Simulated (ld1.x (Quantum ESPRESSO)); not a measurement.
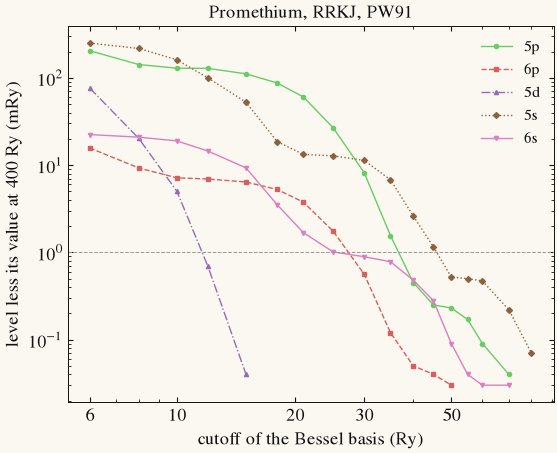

Figure 1. The pseudo-atom Hamiltonian at the reference potential is diagonalised in spherical Bessel functions (20 bohr box) up to the cutoff. Curves: distance of each valence level from its value at 400 Ry.

- Hardest occupied shell: 5s: its level needs 50 Ry to come within 1 mRy, against 40 Ry for 5p.
- Cutoffs for 10 and 1 mRy in the occupation-weighted sum of levels: 40 Ry and 70 Ry, on the ladder of cutoffs that was run.
- Cutoffs from which each level stays within 1 mRy: 5p: 40 Ry; 6p: 30 Ry; 5d: 12 Ry; 5s: 50 Ry; 6s: 30 Ry. The potential isn't sound: the pseudo-atom misses its own reference levels by up to 0.29 eV.

Pm: pseudopotential generation (part 1 of 2)

Promethium (Pm, Z = 61), core [Kr] 4d10 4f4, reference valence 5s2 5p6 5d1 6s2 6p0, valence charge 11. Computed at this level: RRKJ potential, PW91, scalar-relativistic, made with ld1.x (Quantum ESPRESSO) 7.5.

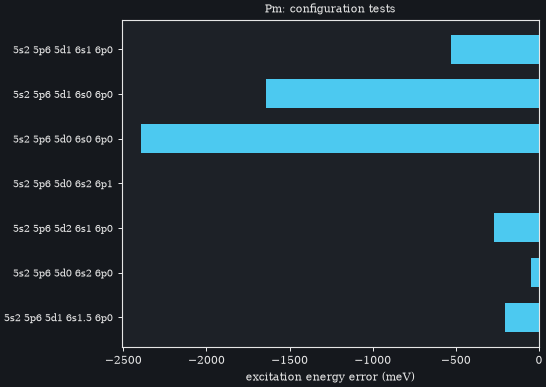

Figure 2. Errors, all-electron minus pseudo, of the energies of valence configurations relative to the unpolarised reference 5s2 5p6 5d1 6s2 6p0.

- Worst configuration: 5s2 5p6 5d0 6s0 6p0 (charge +3): the error is -2391 meV on an all-electron energy of +37.72 eV relative to the reference, or 6.3 %. Note that the pseudo-atom misses its own reference levels by up to 0.29 eV.
- Configurations within 10 meV and within 50 meV: 1 and 2 of 7.
- Errors in meV: 5s2 5p6 5d1 6s1 6p0: -530; 5s2 5p6 5d1 6s0 6p0: -1644; 5s2 5p6 5d0 6s0 6p0: -2391; 5s2 5p6 5d0 6s2 6p1: -0.7; 5s2 5p6 5d2 6s1 6p0: -269; 5s2 5p6 5d0 6s2 6p0: -46; 5s2 5p6 5d1 6s1.5 6p0: -202.

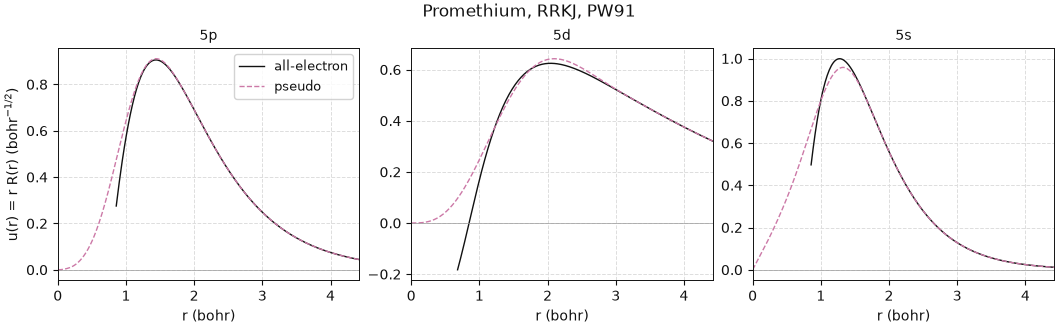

Figure 3. Pseudo-waves (dashed) against the all-electron radial functions (solid). The innermost oscillations of some all-electron curves aren't drawn. Reference configuration 5s2 5p6 5d1 6s2 6p0.

- Matching radii: 5p at 1.90 bohr; 5d at 3.40 bohr; 5s at 1.90 bohr. The curves merge smoothly, so the plot gives these only roughly.
- Nodes of the pseudo-waves: 5p has no node; 5d has no node; 5s has no node.
- Cutoffs needed: 40 Ry (loose) and 70 Ry (tight), as the cutoffs, on a coarse ladder, from which the occupation-weighted sum of valence levels, in a spherical-Bessel basis at the reference potential, stays within 10 and 1 mRy of its value at 400 Ry.

These pictures come from the run below.

### The input
```
 &input
   title='Pm', zed=61., rel=1, dft='PW91', iswitch=3,
   config='[Xe] 4f4 5d1 6s2 6p0',
   nld=3, rlderiv=3.70, eminld=-5.0, emaxld=5.0, deld=0.02
 /
 &inputp
   pseudotype=2, tm=.false., lloc=0,
   nlcc=.true., rcore=1.40,
   file_pseudopw='Pm.UPF', file_wfcaegen='ae.wfc', file_wfcncgen='nc.wfc', file_beta='beta', file_chi='chi'
 /
3
5P  2  1   6.00   0.00  1.90  1.90  0.0
5D  3  2   1.00   0.00  3.40  3.40  0.0
5S  1  0   2.00   0.00  1.90  1.90  0.0
 &test
   configts(1)='5s2 5p6 5d1 6s2 6p0'
 /
```

### Input of the test run
```
 &input
   title='Pm', zed=61., rel=1, dft='PW91', iswitch=2,
   config='[Xe] 4f4 5d1 6s2 6p0'
 /
 &test
   file_pseudo='Pm.UPF', nconf=8,
   configts(1)='5s2 5p6 5d1 6s2 6p0',
   configts(2)='5s2 5p6 5d1 6s1 6p0',
   configts(3)='5s2 5p6 5d1 6s0 6p0',
   configts(4)='5s2 5p6 5d0 6s0 6p0',
   configts(5)='5s2 5p6 5d0 6s2 6p1',
   configts(6)='5s2 5p6 5d2 6s1 6p0',
   configts(7)='5s2 5p6 5d0 6s2 6p0',
   configts(8)='5s2 5p6 5d1 6s1.5 6p0'
 /
```

Launched with:
```bash
ld1.x < Pm.in > Pm.out
```

### Output
```
     Program LD1 v.7.5
     --------------------------- All-electron run ----------------------------

     Pm
     scalar relativistic calculation

     atomic number is 61.00
     dft =PW91   lsd =0 sic =0 latt =0  beta=0.20 tr2=1.0E-14
     Exchange-correlation= PW91
                           (   1   4   2   2   0   0   0)
     mesh =1259 r(mesh) = 100.89962 a.u. xmin = -7.00 dx = 0.01250
     1 Ry =  13.60569312 eV, c = 137.03599908

     n l     nl                  e(Ry)          e(Ha)          e(eV)
     1 0     1S 1( 2.00)     -3310.0199     -1655.0099    -45035.1146
     2 0     2S 1( 2.00)      -538.5842      -269.2921     -7327.8111
     2 1     2P 1( 6.00)      -481.0214      -240.5107     -6544.6291
     3 0     3S 1( 2.00)      -117.8872       -58.9436     -1603.9371
     3 1     3P 1( 6.00)       -99.8157       -49.9078     -1358.0615
     4 0     4S 1( 2.00)       -23.8423       -11.9212      -324.3915
     4 1     4P 1( 6.00)       -17.9010        -8.9505      -243.5554
     3 2     3D 1(10.00)       -75.0425       -37.5212     -1021.0046
     5 0     5S 1( 2.00)        -3.3267        -1.6633       -45.2617
     5 1     5P 1( 6.00)        -1.8654        -0.9327       -25.3805
     4 2     4D 1(10.00)        -9.5069        -4.7534      -129.3475
     4 3     4F 1( 4.00)        -0.5541        -0.2770        -7.5383
     5 2     5D 1( 1.00)        -0.2115        -0.1057        -2.8772
     6 0     6S 1( 2.00)        -0.2919        -0.1459        -3.9710
     6 1     6P 1( 0.00)        -0.1008        -0.0504        -1.3709

     final scf error:  1.2E-15 reached in  32 iterations

     Etot =  -20043.393409 Ry,  -10021.696704 Ha, -272704.259865 eV

     Ekin =   21379.803902 Ry,   10689.901951 Ha,  290887.050915 eV
     Encl =  -48708.306503 Ry,  -24354.153251 Ha, -662710.270816 eV
     Eh   =    7744.148352 Ry,    3872.074176 Ha,  105364.505977 eV
     Exc  =    -459.039160 Ry,    -229.519580 Ha,   -6245.545941 eV

     normalization and overlap integrals

     s(1S/1S) =  1.000000  <r> =   0.0232  <r2> =    0.0007  r(max) =   0.0148
     s(2S/2S) =  1.000000  <r> =   0.0990  <r2> =    0.0116  r(max) =   0.0843
     s(2P/2P) =  1.000000  <r> =   0.0871  <r2> =    0.0093  r(max) =   0.0673
     s(3S/3S) =  1.000000  <r> =   0.2605  <r2> =    0.0775  r(max) =   0.2379
     s(3P/3P) =  1.000000  <r> =   0.2588  <r2> =    0.0776  r(max) =   0.2350
     s(4S/4S) =  1.000000  <r> =   0.5919  <r2> =    0.3953  r(max) =   0.5497
     s(4P/4P) =  1.000000  <r> =   0.6263  <r2> =    0.4460  r(max) =   0.5779
     s(3D/3D) =  1.000000  <r> =   0.2363  <r2> =    0.0657  r(max) =   0.1924
     s(5S/5S) =  1.000000  <r> =   1.4163  <r2> =    2.2550  r(max) =   1.2701
     s(5P/5P) =  1.000000  <r> =   1.6501  <r2> =    3.0912  r(max) =   1.4393
     s(4D/4D) =  1.000000  <r> =   0.6847  <r2> =    0.5437  r(max) =   0.6000
     s(4F/4F) =  1.000000  <r> =   0.9594  <r2> =    1.2144  r(max) =   0.6229
     s(5D/5D) =  1.000000  <r> =   2.8699  <r2> =   10.0939  r(max) =   2.0424
     s(6S/6S) =  1.000000  <r> =   4.1477  <r2> =   19.5440  r(max) =   3.5400
     s(6P/6P) =  1.000000  <r> =   5.8074  <r2> =   38.8127  r(max) =   4.7191

     ------------------------ End of All-electron run ------------------------

     --------------------- Generating NC pseudopotential ---------------------

      Generating local pot.: lloc=0, matching radius rcloc =   1.9000

      Computing core charge for nlcc:

       r > 1.40 : true rho core
       r < 1.40 : rho core = a sin(br)/r    a=   3.83  b=   1.93

      Integrated core pseudo-charge :   5.70

      Wfc   5P  rcut= 1.895  Estimated cut-off energy=       49.87 Ry
      This function has    0 nodes for 0 < r <    1.895

      Wfc   5D  rcut= 3.367  Estimated cut-off energy=       20.64 Ry
      This function has    0 nodes for 0 < r <    3.367

     ------------------- End of pseudopotential generation -------------------

     --------------------------- All-electron run ----------------------------

     Pm
     scalar relativistic calculation

     atomic number is 61.00
     dft =PW91   lsd =0 sic =0 latt =0  beta=0.20 tr2=1.0E-14
     Exchange-correlation= PW91
                           (   1   4   2   2   0   0   0)
     mesh =1259 r(mesh) = 100.89962 a.u. xmin = -7.00 dx = 0.01250
     1 Ry =  13.60569312 eV, c = 137.03599908

     n l     nl                  e(Ry)          e(Ha)          e(eV)
     1 0     1S 1( 2.00)     -3310.0199     -1655.0099    -45035.1146
     2 0     2S 1( 2.00)      -538.5842      -269.2921     -7327.8111
     2 1     2P 1( 6.00)      -481.0214      -240.5107     -6544.6291
     3 0     3S 1( 2.00)      -117.8872       -58.9436     -1603.9371
     3 1     3P 1( 6.00)       -99.8157       -49.9078     -1358.0615
     4 0     4S 1( 2.00)       -23.8423       -11.9212      -324.3915
     4 1     4P 1( 6.00)       -17.9010        -8.9505      -243.5554
     3 2     3D 1(10.00)       -75.0425       -37.5212     -1021.0046
     5 0     5S 1( 2.00)        -3.3267        -1.6633       -45.2617
     5 1     5P 1( 6.00)        -1.8654        -0.9327       -25.3805
     4 2     4D 1(10.00)        -9.5069        -4.7534      -129.3475
     4 3     4F 1( 4.00)        -0.5541        -0.2770        -7.5383
     5 2     5D 1( 1.00)        -0.2115        -0.1057        -2.8772
     6 0     6S 1( 2.00)        -0.2919        -0.1459        -3.9710
     6 1     6P 1( 0.00)        -0.1008        -0.0504        -1.3709

     final scf error:  1.2E-15 reached in  32 iterations

     Etot =  -20043.393409 Ry,  -10021.696704 Ha, -272704.259865 eV

     Ekin =   21379.803902 Ry,   10689.901951 Ha,  290887.050915 eV
     Encl =  -48708.306503 Ry,  -24354.153251 Ha, -662710.270816 eV
     Eh   =    7744.148352 Ry,    3872.074176 Ha,  105364.505977 eV
     Exc  =    -459.039160 Ry,    -229.519580 Ha,   -6245.545941 eV

     normalization and overlap integrals

     s(1S/1S) =  1.000000  <r> =   0.0232  <r2> =    0.0007  r(max) =   0.0148
     s(2S/2S) =  1.000000  <r> =   0.0990  <r2> =    0.0116  r(max) =   0.0843
     s(2P/2P) =  1.000000  <r> =   0.0871  <r2> =    0.0093  r(max) =   0.0673
     s(3S/3S) =  1.000000  <r> =   0.2605  <r2> =    0.0775  r(max) =   0.2379
     s(3P/3P) =  1.000000  <r> =   0.2588  <r2> =    0.0776  r(max) =   0.2350
     s(4S/4S) =  1.000000  <r> =   0.5919  <r2> =    0.3953  r(max) =   0.5497
     s(4P/4P) =  1.000000  <r> =   0.6263  <r2> =    0.4460  r(max) =   0.5779
     s(3D/3D) =  1.000000  <r> =   0.2363  <r2> =    0.0657  r(max) =   0.1924
     s(5S/5S) =  1.000000  <r> =   1.4163  <r2> =    2.2550  r(max) =   1.2701
     s(5P/5P) =  1.000000  <r> =   1.6501  <r2> =    3.0912  r(max) =   1.4393
     s(4D/4D) =  1.000000  <r> =   0.6847  <r2> =    0.5437  r(max) =   0.6000
     s(4F/4F) =  1.000000  <r> =   0.9594  <r2> =    1.2144  r(max) =   0.6229
     s(5D/5D) =  1.000000  <r> =   2.8699  <r2> =   10.0939  r(max) =   2.0424
     s(6S/6S) =  1.000000  <r> =   4.1477  <r2> =   19.5440  r(max) =   3.5400
     s(6P/6P) =  1.000000  <r> =   5.8074  <r2> =   38.8127  r(max) =   4.7191

     ------------------------ End of All-electron run ------------------------

     Computing logarithmic derivative in   3.69838
     Message from routine compute phi:
     negative determinant

      ld=  -0.666787 f2ae -1.414057 faenor  0.617406
     Message from routine compute phi:
     negative determinant

      ld=  -0.178927 f2ae  0.089792 faenor  0.572844
     Computing logarithmic derivative in   3.69838
     Computing the partial wave expansion
       no projector for channel:   0
     R is outside the sphere for l=    1 j= 0.00
     R is outside the sphere for l=    2 j= 0.00

     ---------------------- Testing the pseudopotential ----------------------

     Pm
     scalar relativistic calculation

     atomic number is 61.00   valence charge is 11.00
     dft =PW91   lsd =0 sic =0 latt =0  beta=0.20 tr2=1.0E-14
     mesh =1259 r(mesh) = 100.89962 xmin = -7.00 dx = 0.01250

     n l     nl             e AE (Ry)        e PS (Ry)    De AE-PS (Ry)
     1 0     5S   1( 2.00)       -3.32667       -3.32667        0.00000
     2 1     5P   1( 6.00)       -1.86543       -1.86543        0.00000
     3 2     5D   1( 1.00)       -0.21147       -0.21147        0.00000
     2 0     6S   1( 2.00)       -0.29186       -0.31352        0.02166  !
     3 1     6P   1( 0.00)       -0.10076       -0.10147        0.00071

     eps = 7.8E-15  iter = 77

     Etot =  -20043.393409 Ry,  -10021.696704 Ha, -272704.259865 eV
     Etotps =   -74.941412 Ry,     -37.470706 Ha,   -1019.629861 eV

     Ekin =      18.075307 Ry,       9.037654 Ha,     245.927082 eV
     Encl =    -132.395773 Ry,     -66.197887 Ha,   -1801.336264 eV
     Ehrt =      53.710064 Ry,      26.855032 Ha,     730.762643 eV
     Ecxc =     -15.456386 Ry,      -7.728193 Ha,    -210.294845 eV
     (Ecc =      -4.367172 Ry,      -2.183586 Ha,     -59.418404 eV)
     Epseu=       1.125376 Ry,       0.562688 Ha,      15.311524 eV

     ---------------------- End of pseudopotential test ----------------------
```

### Output of the test run (extracts)
```
     ---------------------- Testing the pseudopotential ----------------------

     Pm
     scalar relativistic calculation

     atomic number is 61.00   valence charge is 11.00
     dft =PW91   lsd =0 sic =0 latt =0  beta=0.20 tr2=1.0E-14
     mesh =1259 r(mesh) = 100.89962 xmin = -7.00 dx = 0.01250

     n l     nl             e AE (Ry)        e PS (Ry)    De AE-PS (Ry)
     1 0     5S   1( 2.00)       -3.32667       -3.32667        0.00000
     2 1     5P   1( 6.00)       -1.86543       -1.86543        0.00000
     3 2     5D   1( 1.00)       -0.21147       -0.21147        0.00000
     2 0     6S   1( 2.00)       -0.29186       -0.31352        0.02166  !
     3 1     6P   1( 0.00)       -0.10076       -0.10147        0.00071

     eps = 6.7E-15  iter =135

     Etot =  -20043.393409 Ry,  -10021.696704 Ha, -272704.259864 eV
     Etotps =   -74.941412 Ry,     -37.470706 Ha,   -1019.629861 eV

     Ekin =      18.075307 Ry,       9.037654 Ha,     245.927082 eV
     Encl =    -132.395773 Ry,     -66.197887 Ha,   -1801.336264 eV
     Ehrt =      53.710064 Ry,      26.855032 Ha,     730.762643 eV
     Ecxc =     -15.456386 Ry,      -7.728193 Ha,    -210.294845 eV
     (Ecc =      -4.367172 Ry,      -2.183586 Ha,     -59.418404 eV)
     Epseu=       1.125376 Ry,       0.562688 Ha,      15.311524 eV

     ---------------------- End of pseudopotential test ----------------------

     ---------------------- Testing the pseudopotential ----------------------

     Pm
     scalar relativistic calculation

     atomic number is 61.00   valence charge is 11.00
     dft =PW91   lsd =0 sic =0 latt =0  beta=0.20 tr2=1.0E-14
     mesh =1259 r(mesh) = 100.89962 xmin = -7.00 dx = 0.01250

     n l     nl             e AE (Ry)        e PS (Ry)    De AE-PS (Ry)
     1 0     5S   1( 2.00)       -3.77897       -3.81068        0.03171  !
     2 1     5P   1( 6.00)       -2.31687       -2.34525        0.02838  !
     3 2     5D   1( 1.00)       -0.63177       -0.65728        0.02551  !
     2 0     6S   1( 1.00)       -0.65628       -0.71504        0.05877  !
     3 1     6P   1( 0.00)       -0.41418       -0.44445        0.03028  !

     eps = 5.5E-15  iter = 27

     Etot =  -20042.922826 Ry,  -10021.461413 Ha, -272697.857257 eV
     Etotps =   -74.431877 Ry,     -37.215939 Ha,   -1012.697277 eV
     dEtot_ae =       0.470583 Ry
     dEtot_ps =       0.509535 Ry,   Delta E=      -0.038953 Ry

     Ekin =      17.923748 Ry,       8.961874 Ha,     243.865012 eV
     Encl =    -127.206752 Ry,     -63.603376 Ha,   -1730.736024 eV
     Ehrt =      48.761329 Ry,      24.380664 Ha,     663.431676 eV
     Ecxc =     -15.059207 Ry,      -7.529603 Ha,    -204.890949 eV
     (Ecc =      -4.367172 Ry,      -2.183586 Ha,     -59.418404 eV)
     Epseu=       1.149005 Ry,       0.574502 Ha,      15.633009 eV

     ---------------------- End of pseudopotential test ----------------------

     ---------------------- Testing the pseudopotential ----------------------

     Pm
     scalar relativistic calculation

     atomic number is 61.00   valence charge is 11.00
     dft =PW91   lsd =0 sic =0 latt =0  beta=0.20 tr2=1.0E-14
     mesh =1259 r(mesh) = 100.89962 xmin = -7.00 dx = 0.01250

     n l     nl             e AE (Ry)        e PS (Ry)    De AE-PS (Ry)
     1 0     5S   1( 2.00)       -4.30737       -4.37608        0.06871  !
     2 1     5P   1( 6.00)       -2.84122       -2.90218        0.06096  !
     3 2     5D   1( 1.00)       -1.11396       -1.16793        0.05397  !
     2 0     6S   1( 0.00)       -1.06644       -1.16475        0.09831  !
     3 1     6P   1( 0.00)       -0.77818       -0.83967        0.06149  !

     eps = 1.2E-12  iter =201

     Etot =  -20042.068183 Ry,  -10021.034091 Ha, -272686.229245 eV
     Etotps =   -73.495341 Ry,     -36.747671 Ha,    -999.955062 eV
     dEtot_ae =       1.325226 Ry
     dEtot_ps =       1.446071 Ry,   Delta E=      -0.120845 Ry

     Ekin =      17.591224 Ry,       8.795612 Ha,     239.340792 eV
     Encl =    -121.157345 Ry,     -60.578673 Ha,   -1648.429660 eV
     Ehrt =      43.500035 Ry,      21.750018 Ha,     591.848131 eV
     Ecxc =     -14.607350 Ry,      -7.303675 Ha,    -198.743126 eV
     (Ecc =      -4.367172 Ry,      -2.183586 Ha,     -59.418404 eV)
     Epseu=       1.178095 Ry,       0.589048 Ha,      16.028801 eV

     ---------------------- End of pseudopotential test ----------------------

     ---------------------- Testing the pseudopotential ----------------------

     Pm
     scalar relativistic calculation

     atomic number is 61.00   valence charge is 11.00
     dft =PW91   lsd =0 sic =0 latt =0  beta=0.20 tr2=1.0E-14
     mesh =1259 r(mesh) = 100.89962 xmin = -7.00 dx = 0.01250

     n l     nl             e AE (Ry)        e PS (Ry)    De AE-PS (Ry)
     1 0     5S   1( 2.00)       -5.09790       -5.17324        0.07534  !
     2 1     5P   1( 6.00)       -3.60965       -3.67772        0.06807  !
     3 2     5D   1( 0.00)       -1.79286       -1.84831        0.05545  !
     2 0     6S   1( 0.00)       -1.60592       -1.73297        0.12705  !
     3 1     6P   1( 0.00)       -1.23693       -1.33415        0.09722  !

     eps = 7.0E-15  iter = 29

     Etot =  -20040.620979 Ry,  -10020.310489 Ha, -272666.539029 eV
     Etotps =   -71.993232 Ry,     -35.996616 Ha,    -979.517828 eV
     dEtot_ae =       2.772430 Ry
     dEtot_ps =       2.948180 Ry,   Delta E=      -0.175750 Ry

     Ekin =      16.111073 Ry,       8.055536 Ha,     219.202315 eV
     Encl =    -111.994758 Ry,     -55.997379 Ha,   -1523.766314 eV
     Ehrt =      36.748818 Ry,      18.374409 Ha,     499.993139 eV
     Ecxc =     -13.885965 Ry,      -6.942982 Ha,    -188.928174 eV
     (Ecc =      -4.367172 Ry,      -2.183586 Ha,     -59.418404 eV)
     Epseu=       1.027600 Ry,       0.513800 Ha,      13.981206 eV

     ---------------------- End of pseudopotential test ----------------------
```

(Continued in part 2.) Outcome of the run: generated; the pseudo-atom misses its reference levels by up to 0.29 eV (6s, which has no pseudo-wave of its own).

Time and hardware: the calculation behind this took 3.3 s of wall time on one thread (processor not recorded).
